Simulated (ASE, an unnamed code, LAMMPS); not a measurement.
# Σ7 (111) twist boundary in CsBr (84 atoms): cheaper and dearer calculations compared, part 3 of 3

Aim: see how far forces, energy, pressure and gap of Σ7 (111) twist boundary in CsBr (84 atoms) move when the settings change, and what each change costs. A setting counts as converged where the r.m.s. difference of forces stays under 1 % of the r.m.s. force.

unnamed code; Kohn-Sham DFT, PBE, PAW (set soft_2), plane waves.

The cell: 42 Cs and 42 Br. The host structure and its lattice constant were typed by rule, without a check against the phase diagram. Only the Γ point is sampled in the main run, in a cell whose shortest periodic width is 14 Å. The levels lack spin–orbit coupling.

So far. Step 9 (Dispersion D3(BJ)+ATM): Forces differ from the reference by 4.7 meV/Å r.m.s., 5.0 % of their size; the pressure by -0.69 GPa. Step 10 (Functional RPBE): Forces differ from the reference by 27 meV/Å r.m.s., 29 % of their size; the pressure by +1.4 GPa and the gap by +0.25 eV.

## Step 11: Functional PBEsol

PBEsol restores the gradient expansion of exchange for slowly varying densities and usually gives shorter bonds in solids than PBE.

This step: Kohn-Sham DFT, PBEsol, PAW (set soft_2), plane waves (unnamed code).

input.yaml

```yaml
crystal:
  lattice:
    - [16.05171, 0.0, 0.0]
    - [8.02586, 13.90119, 0.0]
    - [0.0, 0.0, 16.12598]
  atoms:
    [... the 84 atom lines of step 3 ...]
kpoints:
  mp_grid: { grid: [1, 1, 1] }
hamiltonian:
  xc: pbesol
scf:
  occupations: { method: gaussian, width: 0.025 }
output:
  forces: true
  stress: true
  populations: true
  dos:
    method: { smearing: { sigma: 0.1 } }
    de: 0.1
    projected:
      site_lists:
        Br: [Br]
        Cs: [Cs]
        lower_grain: [0, 1, 2, 3, 4, 5, 6, 7, 8, 9, 10, 11, 12, 13, 14, 15, 16, 17, 18, 19, 20, 21, 22, 23, 24, 25, 26, 27, 28, 29, 30, 31, 32, 33, 34, 35, 36, 37, 38, 39, 40, 41]
        upper_grain: [42, 43, 44, 45, 46, 47, 48, 49, 50, 51, 52, 53, 54, 55, 56, 57, 58, 59, 60, 61, 62, 63, 64, 65, 66, 67, 68, 69, 70, 71, 72, 73, 74, 75, 76, 77, 78, 79, 80, 81, 82, 83]
  eigenvalues: true
```

Launch:

```bash
dft run input.yaml --threads 4 --pin off --max-ram 15872MiB --backend cpu --events-out ev --progress --plain --runs-dir out
```

Numbers of over 12 decimals in the logs are rounded to 6 here.

What it wrote:

```text
[...]
Crystal: 84 atoms, lattice volume = 3598.317 Å³
Basis set: ecut = 420 eV, 70169 PW (Γ), exchange–correlation on 216×216×216 points (8 copies of the dense FFT grid, shifted against one another)
Bands: 420, of which v1, the nominal top of the filled ones, is band 336 counted from 1 (335 counted from 0)
Symmetry: 2 space group operations
[...]
k-points: 1
[...]
SCF iter   1: F=—  HF=-349675.702267 eV  |F-HF|=—  |Δ(HF+E_count)|=         —  Δρ=1.51e-3  dr2=1.48e-1  ethr=1.77e-3  ⟨swp⟩=10.0  Hψ=2157  notcnv=0  defer=57
[...]
SCF iter   7: F=—  HF=-349675.707658 eV  |F-HF|=—  |Δ(HF+E_count)|=   9.01e-7  Δρ=1.13e-6  dr2=1.00e-7  ethr=1.49e-11  ⟨swp⟩=17.0  Hψ=2674  notcnv=0
SCF iter   8: F=-349675.707658 eV  HF=-349675.707658 eV  |F-HF|=1.39e-8  |Δ(HF+E_count)|=   1.77e-7  Δρ=3.45e-7  dr2=8.30e-9  ethr=1.49e-11  ⟨swp⟩=5.0  Hψ=1496  notcnv=0
SCF 1 converged in 8 iterations: F = -349675.707658 eV  dr2 = 8.30e-9
[...]
SCF converged after 8 iterations
Free energy (F): -349675.707658 eV
[...]
Internal energy: -349675.707658 eV  (E = F + TS)
E sigma→0 (E₀):  -349675.707658 eV
Fermi energy:    4.469510 eV
[...]
Σ components = -349675.707658   (vs F -349675.707658, Δ=0.00e0)
--- Forces (eV/Å), atoms counted from 1 ---
  atom   1  Cs    -0.15790131     0.07972750    -0.20096332
  atom   2  Br    -0.04612372    -0.04945889    -0.07593155
  atom   3  Cs    -0.05027504    -0.03523026     0.06559470
  atom   4  Br    -0.16738456     0.06166248     0.00526117
[...]
atom  84  Br     0.05938467     0.06426462     0.23252466
  max |Σ_I F_I| component: 3.78e-5 eV/Å
--- Stress (GPa, compression-positive) ---
       -0.707454       0.000000       0.000000
        0.000000      -0.704918       0.052892
        0.000000       0.052892       0.238467
  P = ⅓ Tr σ = -0.3913 GPa (-3.913 kbar)
--- Band table (eV) ---
[...]
--- Löwdin populations: 84 sites ---
  site symbol       q [e]
     0     Cs      8.2419
     1     Br      7.6642
     2     Cs      8.2321
[...]
83     Br      7.6646
  spilling = 0.005603 (of n_electrons = 672.000000)
```

The job ended after 1.8 min (4 threads of Arm Neoverse N1, shared host; peak memory 4.2 GiB; 7.1 min of CPU time).

Forces differ from the reference by 34 meV/Å r.m.s., 37 % of their size; the pressure by -1.3 GPa and the gap by -0.11 eV.

## Step 12: All settings compared

Differences are against the plane-wave reference (Kohn-Sham DFT, PBE, PAW (set soft_2), plane waves), whose r.m.s. force component is 0.0933 eV/Å. Energies are set beside the reference only for runs with its functional, potentials and electron count. The program adds a Pulay correction for the finite basis to its stress, so pressure follows the cutoff otherwise than in a code without one. Times are for 4 threads of Arm Neoverse N1, shared host. The reference's time includes grids, which some other runs skip.

```
                       run  Δ force, r.m.s. (meV/Å)  share of r.m.s. force (%)  Δ energy (meV/atom)  Δ pressure (GPa)  Δ gap (eV)  cycles     time  host memory (GiB)
                 reference                        -                          -                    -                 -           -       7  1.8 min                4.2
             cutoff 600 eV                    0.032                     0.0342               -0.436           -4.0e-4     -1.0e-4       6  2.8 min                6.9
    support functions high                    0.047                     0.0502               -0.424           -9.0e-4     -2.0e-4      20   28 min                 12
functional r2SCAN (500 eV)                     9.12                       9.78                    -            -0.502       0.600       7    4 min                9.7
             cutoff 300 eV                    0.245                      0.263                 14.0            0.0013      0.0033       7     65 s                2.8
              k-mesh 2×2×2                    0.609                      0.653               -0.535           -0.0059     -0.0016       7   14 min                 11
     dispersion D3(BJ)+ATM                     4.66                       4.99                    -            -0.687           0       7     99 s                4.2
           functional RPBE                     27.3                       29.2                    -              1.36       0.255       7     98 s                4.2
         functional PBEsol                     34.5                       36.9                    -             -1.26      -0.106       8  1.8 min                4.2
```

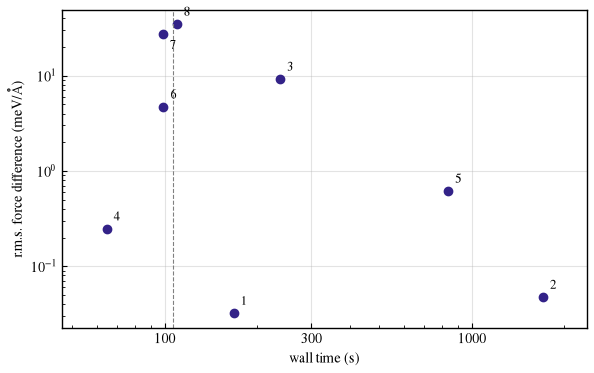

Force difference from the reference against wall time; the dashed line marks the reference's time. Points: 1 cutoff 600 eV; 2 support functions high; 3 functional r2SCAN (500 eV); 4 cutoff 300 eV; 5 k-mesh 2×2×2; 6 dispersion D3(BJ)+ATM; 7 functional RPBE; 8 functional PBEsol.

## Step 13: The reference in detail

With the settings judged, the reference run is read for its physics.

Neighbours are counted within 4.43 Å (Br-Cs).

Length of the force by element and coordination:

```
element  coordination  atoms  mean length of the force (eV/Å)  spread   least   most
     Br           all     42                            0.136  0.0449  0.0568  0.239
     Br             5      2                            0.159       0   0.159  0.159
     Br             6      8                            0.132  0.0357   0.102  0.190
     Br             7     24                            0.148  0.0448  0.0748  0.239
     Br             8      8                           0.0992  0.0372  0.0568  0.155
     Cs           all     42                            0.167  0.0626  0.0361  0.304
     Cs             5      2                            0.190       0   0.190  0.190
     Cs             6      8                            0.209  0.0571    0.14  0.292
     Cs             7     24                            0.153   0.043  0.0751  0.235
     Cs             8      8                            0.159   0.096  0.0361  0.304
```

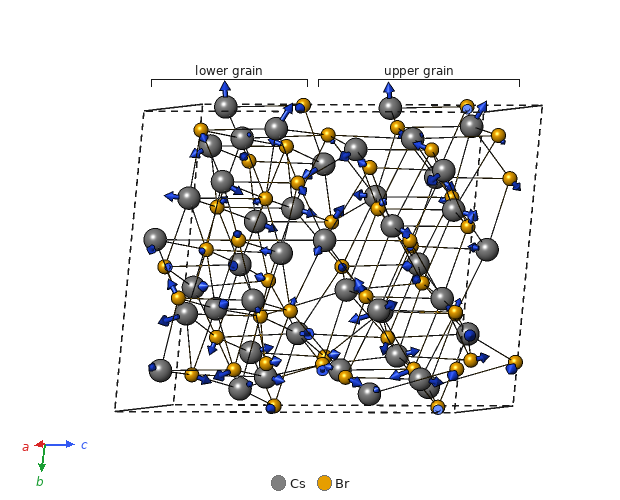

Forces as arrows; the longest in the cell is 0.304 eV/Å. Some periodic images of atoms are drawn too.

Löwdin charges by element and coordination (they lack the spilled electrons, 0.042 e an atom on average):

```
element  coordination  atoms  mean charge (e)  spread   least    most
     Br           all     42           -0.679  0.0057  -0.693  -0.670
     Br             5      2           -0.693       0  -0.693  -0.693
     Br             6      8           -0.683  0.0012  -0.685  -0.682
     Br             7     24           -0.677  0.0038  -0.686  -0.673
     Br             8      8           -0.676  0.0066  -0.687  -0.670
     Cs           all     42            0.763  0.0081   0.746   0.784
     Cs             5      2            0.784       0   0.784   0.784
     Cs             6      8            0.767   0.003   0.763   0.771
     Cs             7     24            0.761  0.0053   0.754   0.773
     Cs             8      8            0.761  0.0103   0.746   0.772
```

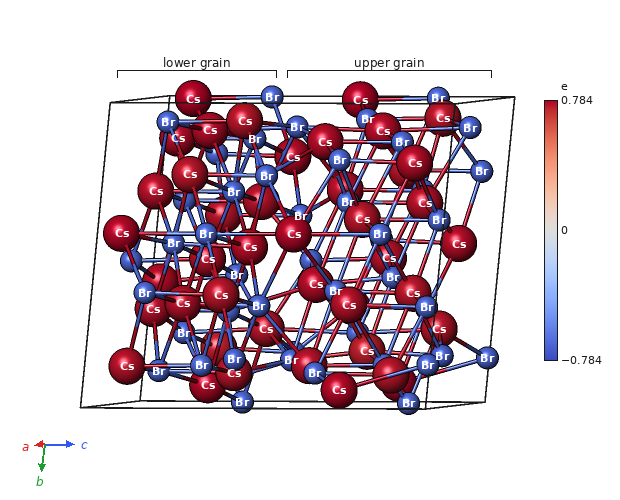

Atoms coloured by Löwdin charge. Some periodic images of atoms are drawn too.

By region:

```
     region  atoms  mean length of the force (eV/Å)
lower grain     42                            0.151
upper grain     42                            0.151
```

States in the cell by windows of 1 eV, zero at the Fermi level; the larger projections on atomic orbitals stand beside the total:

```csv
from (eV),to (eV),total,lower grain,upper grain,Cs p,Br p,Cs s,Br s
-18,-15,0.0,0.0,0.0,0.0,0.0,0.0,0.0
-15,-14,77.2,38.5,38.5,0.6,0.1,4.3,72.1
-14,-13,6.8,3.4,3.4,0.0,0.0,0.3,6.5
-13,-10,0.0,0.0,0.0,0.0,0.0,0.0,0.0
-10,-9,112.1,56.0,56.0,108.9,1.8,0.7,0.6
-9,-8,139.9,69.9,69.9,137.0,1.7,0.7,0.5
-8,-4,0.0,0.0,0.0,0.0,0.0,0.0,0.0
-4,-3,42.8,21.1,21.1,0.7,38.9,2.5,0.1
-3,-2,183.6,90.6,90.6,3.0,174.9,3.1,0.2
-2,-1,25.6,12.6,12.6,0.2,24.9,0.1,0.0
-1,1,0.0,0.0,0.0,0.0,0.0,0.0,0.0
1,2,2.0,0.9,0.9,0.0,0.0,1.5,0.3
2,3,19.4,4.3,4.3,0.2,0.7,7.1,0.6
3,4,93.8,10.2,10.2,0.4,1.9,16.9,1.3
```

Between -23 and -18 eV lie 84 more states.

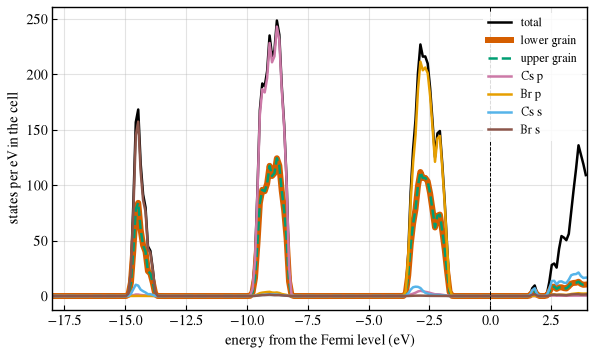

Total and projected density of states, with the broadening of the input.

The levels nearest the highest filled one (over half full), pooled over k-points and spins:

| level less the highest filled one (eV) | occupation |
| --- | --- |
| -0.102 | 2 |
| -0.081 | 2 |
| -0.0285 | 2 |
| -0.0144 | 2 |
| -0.009 | 2 |
| 0 | 2 |
| 3.60 | 0 |
| 4.29 | 0 |
| 4.34 | 0 |
| 4.43 | 0 |
| 4.44 | 0 |
| 4.59 | 0 |

Planar average of the electrostatic potential energy along the normal, with the Fermi level as zero, after a running mean with a triangular window 4 Å wide at its base:

| height (Å) | potential energy (eV) |
| --- | --- |
| 0.0 | -0.74 |
| 0.6 | -1.19 |
| 1.3 | -2.03 |
| 1.9 | -2.52 |
| 2.5 | -2.61 |
| 3.1 | -2.50 |
| 3.9 | -2.43 |
| 4.5 | -2.44 |
| 5.1 | -2.31 |
| 5.8 | -1.80 |
| 6.4 | -1.31 |
| 7.0 | -0.88 |
| 7.6 | -0.67 |
| 8.4 | -0.92 |
| 9.0 | -1.51 |
| 9.6 | -2.19 |
| 10.2 | -2.58 |
| 10.9 | -2.56 |
| 11.5 | -2.46 |
| 12.1 | -2.43 |
| 12.8 | -2.41 |
| 13.4 | -2.14 |
| 14.0 | -1.68 |
| 14.6 | -1.19 |
| 15.4 | -0.73 |
| 16.0 | -0.69 |

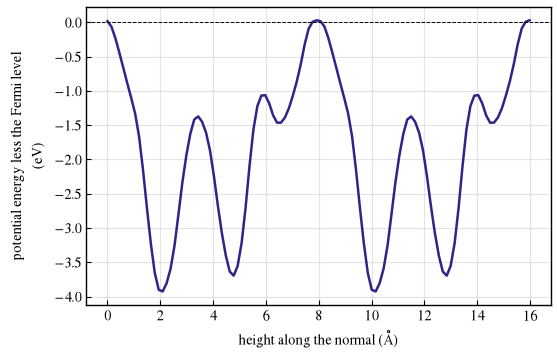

Planar average of the electrostatic potential energy; the dashed line is the Fermi level.

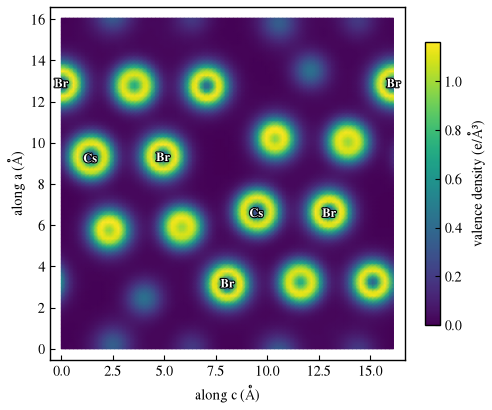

Valence density in the ca plane at fractional y = 0.855, with atoms of Br and Cs within 0.2 Å of it. It is the smooth field of the valence electrons, not physical close to the nuclei. The map starts off the cell's origin, so that atoms lie inside it.

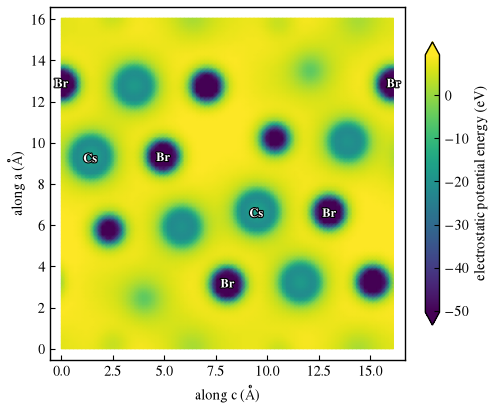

Electrostatic potential energy in the ca plane at fractional y = 0.855, with atoms of Br and Cs within 0.2 Å of it. With pseudopotentials it is smooth inside the atoms' cores, unlike the true potential. The map starts off the cell's origin, so that atoms lie inside it.

Mean Löwdin charges: Br -0.68, Cs +0.76 e (they miss 0.53 % of the electrons, so they add up to more than the cell's charge). The largest share in the top eV of filled states is Br p (97 % of the projected weight), and in the lowest eV of empty states Cs s (81 % of the projected weight).

## Step 14: Local order

Bonds and neighbours are counted at the geometry of the runs.

Density 4.12 g/cm³, 42.84 Å³ an atom.

Pair distribution functions g(r), in bins of 0.2 Å:

```
r (Å)  total  Br-Br  Br-Cs  Cs-Cs
 3.40   0.20   0.00   0.41   0.00
 3.60   4.88   0.24   9.64   0.00
 3.80   2.94   0.67   5.33   0.44
 4.00   1.66   1.82   1.11   2.59
 4.20   2.03   2.96   0.65   3.87
 4.40   1.05   2.35   0.00   1.87
 4.60   0.50   1.09   0.15   0.62
 4.80   0.29   0.43   0.21   0.29
 5.00   0.26   0.39   0.26   0.13
 5.20   0.27   0.24   0.42   0.00
 5.40   0.33   0.44   0.39   0.11
 5.60   0.55   0.83   0.10   1.14
 5.80   0.77   1.44   0.20   1.26
 6.00   1.52   2.71   0.18   2.98
 6.20   1.24   1.78   0.42   2.35
 6.40   0.87   1.19   0.52   1.26
 6.60   0.76   0.96   0.67   0.75
 6.80   1.16   0.43   1.71   0.77
 7.00   1.67   0.59   2.84   0.40
 7.20   2.06   1.11   3.14   0.87
 7.40   1.58   1.35   1.81   1.36
 7.60   1.08   1.24   0.96   1.18
 7.80   0.47   0.59   0.46   0.37
```

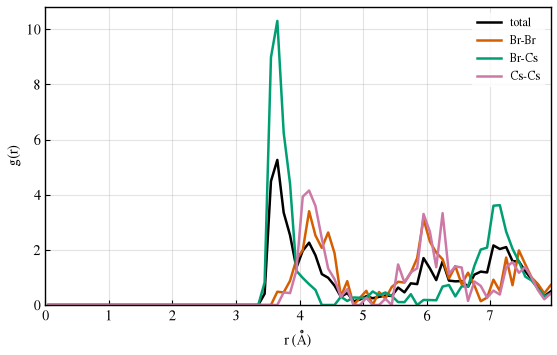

Pair distribution functions.

Bonds by pair of elements; cutoffs follow the first minimum of g(r), held within bounds set by covalent radii, and pairs that aren't listed don't count as bonded:

```csv
pair A-B,cutoff (Å),bonds,mean length (Å),spread (Å),shortest (Å),B about A,A about B
Br-Cs,4.43,290,3.72,0.171,3.41,6.91,6.91
```

How many atoms have how many bonded neighbours:

```
element  mean  5  6   7  8
     Br  6.91  2  8  24  8
     Cs  6.91  2  8  24  8
```

Bond angles, per cent of each kind in bins of 5°:

```
angle (°)  Cs-Br-Cs  Br-Cs-Br
    50–55       0.0       0.5
    55–60       0.9       1.1
    60–65       5.8       4.4
    65–70      17.3      13.8
    70–75      12.4      13.8
    75–80       3.5       6.7
    80–85       1.4       1.1
    85–90       0.2       0.9
    90–95       0.2       0.9
   95–100       1.8       2.1
  100–105       7.6       6.2
  105–110      12.4      14.1
  110–115      12.4      11.8
  115–120       6.7       4.4
  120–125       2.1       2.3
  125–130       0.7       1.1
  130–135       1.1       0.5
  135–140       0.8       0.9
  140–145       0.6       0.0
  145–150       0.0       1.4
  150–155       0.0       0.2
  155–160       0.2       0.2
  160–165       0.5       1.1
  165–170       3.5       0.9
  170–175       5.1       6.5
  175–180       2.8       3.0
```

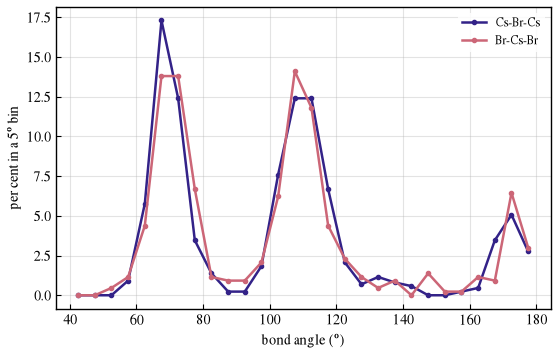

Distributions of the most common bond angles.

Bond angles (no mean is given where the spread exceeds 20°):

```csv
angle,count,mean (°),spread (°)
Cs-Br-Cs,868,-,-
Br-Cs-Br,868,-,-
```

Bond length by coordination (bonds to H left out):

| element | coordination | atoms | mean bond length (Å) |
| --- | --- | --- | --- |
| Br | 5 | 2 | 3.56 |
| Br | 6 | 8 | 3.66 |
| Br | 7 | 24 | 3.71 |
| Br | 8 | 8 | 3.82 |
| Cs | 5 | 2 | 3.64 |
| Cs | 6 | 8 | 3.63 |
| Cs | 7 | 24 | 3.71 |
| Cs | 8 | 8 | 3.83 |

For some of the pairs, g(r) has its first main peak near 4.22 Å (Br-Br), 3.63 Å (Br-Cs) and 4.15 Å (Cs-Cs). Counting bonds as in the table, 57 % of Br atoms have 7 and 57 % of Cs atoms have 7 bonded neighbours. Bonds at Br atoms with 6 neighbours average 3.66 Å, against 3.82 Å at those with 8.

The surroundings of Br82, which has 8 bonded neighbours where the commonest count for Br is 7, nearest first, numbered as they follow in the input and with coordinates relative to it.

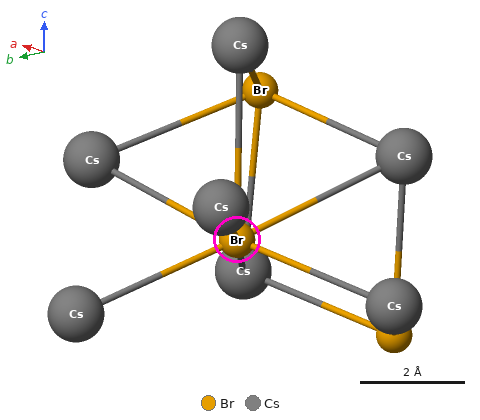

The atoms of the table, within 4.1 Å (arrows a, b, c point along x, y, z); some may hide others; the central atom is ringed.

| atom | x | y | z | distance (Å) | bonds | Löwdin charge (e) | Fx | Fy | Fz (eV/Å) |
| --- | --- | --- | --- | --- | --- | --- | --- | --- | --- |
| Br82 | 0.00 | 0.00 | 0.00 | 0.00 | 8 | -0.67 | -0.051 | 0.139 | -0.047 |
| Cs43 | 0.92 | 3.30 | -1.11 | 3.60 | 5 | 0.78 | 0.018 | -0.189 | -0.011 |
| Cs79 | -2.31 | 2.35 | 1.52 | 3.63 | 7 | 0.77 | 0.049 | -0.030 | 0.054 |
| Cs63 | -3.33 | -1.16 | -0.86 | 3.63 | 6 | 0.76 | 0.115 | 0.081 | -0.255 |
| Cs75 | 3.45 | 0.77 | 1.04 | 3.68 | 8 | 0.75 | -0.001 | -0.039 | 0.157 |
| Cs57 | 2.51 | -2.28 | -1.53 | 3.72 | 7 | 0.77 | -0.107 | -0.013 | 0.123 |
| Cs65 | -0.94 | -3.43 | 1.27 | 3.78 | 7 | 0.76 | 0.123 | 0.016 | -0.089 |
| Cs81 | 0.14 | -0.20 | 3.83 | 3.84 | 8 | 0.76 | 0.295 | 0.011 | 0.075 |
| Br58 | 2.40 | -2.61 | 2.06 | 4.10 | 7 | -0.68 | -0.090 | -0.042 | -0.092 |
| Br36 | -0.79 | -3.31 | -2.32 | 4.12 | 6 | -0.68 | 0.102 | 0.006 | 0.022 |

The column of bonds counts only the pairs Br-Cs within 4.43 Å; other neighbours, such as metal atoms beside each other in a compound, aren't counted, and periodic images can show an atom twice.

## Step 15: What came out

- free energy per atom: -4228.6359 eV/atom
- density: 4.125 g/cm³
- pressure: 0.8664 GPa
- r.m.s. force component: 0.0933 eV/Å
- gap (highest filled to lowest empty level): 3.6 eV
- wall time of the 9 DFT runs: 57 min

In words: Tightening the reference moves its forces by 0.034 % with a cutoff of 600 eV and 0.65 % with the k-mesh 2×2×2, within the tolerance. Of the other numerical variants, support functions high (0.050 %) and cutoff 300 eV (0.26 %) stay within 1 % of the reference. Among the changes of functional, dispersion, potentials or spin set against this reference, functional PBEsol moves the forces most, by 34 meV/Å r.m.s. (37 %). At 84 atoms the run with support functions high takes roughly 16 times the time of plane waves (whose run also made extra analyses, so the like-for-like ratio is larger), in 20 SCF cycles against 7. Differences between support functions and plane waves include what basis error the plane-wave run still has.

The highest filled and lowest empty levels differ by 3.60 eV (at Γ alone); a semilocal functional tends to put such gaps too low. Counting bonds as in the table, 57 % of Br atoms have 7 and 57 % of Cs atoms have 7 bonded neighbours.

[Logs are printed without paths, hosts, clocks, repeated set-up lines and the standing remarks that a program may print on its own settings, such as how far it seeks lower states.]

[Hosts, paths, dates, database ids (printed as entryN), source tags and the programs' standing remarks are cut or masked in the printed files.]
